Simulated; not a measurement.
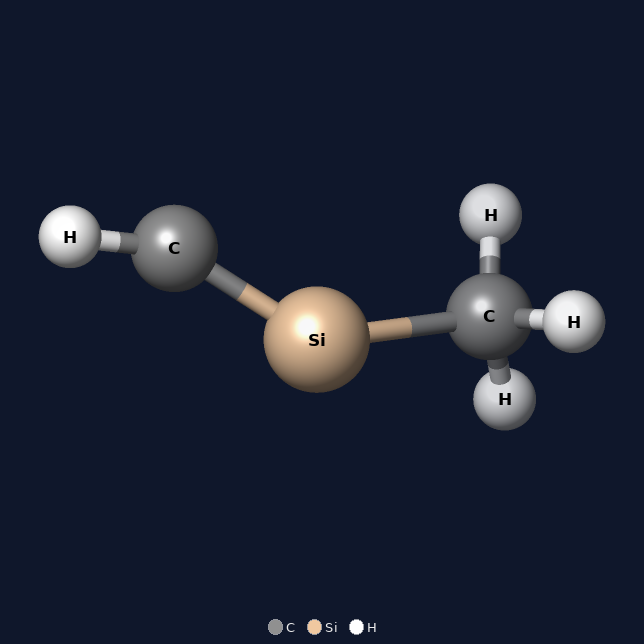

The geometry was computed by an optimisation with PBE0-D4/def2-TZVP. No frequency run is at hand to confirm it as a minimum. Properties computed with RKS PBE0-D4/def2-TZVPP.

Computed properties:

The species is C2H4Si.
- HOMO energy (Kohn–Sham orbital): −6.34 eV
- LUMO energy (Kohn–Sham orbital): −2.42 eV
- HOMO–LUMO gap: 3.92 eV
- dispersion correction: −9.2 kJ/mol

Cost: the PBE0-D4/def2-TZVPP run behind this (7 atoms in its input) needed 1.9 s on 2 threads of Arm Neoverse V1. The host was shared, so the time is rough. The program was a development build.
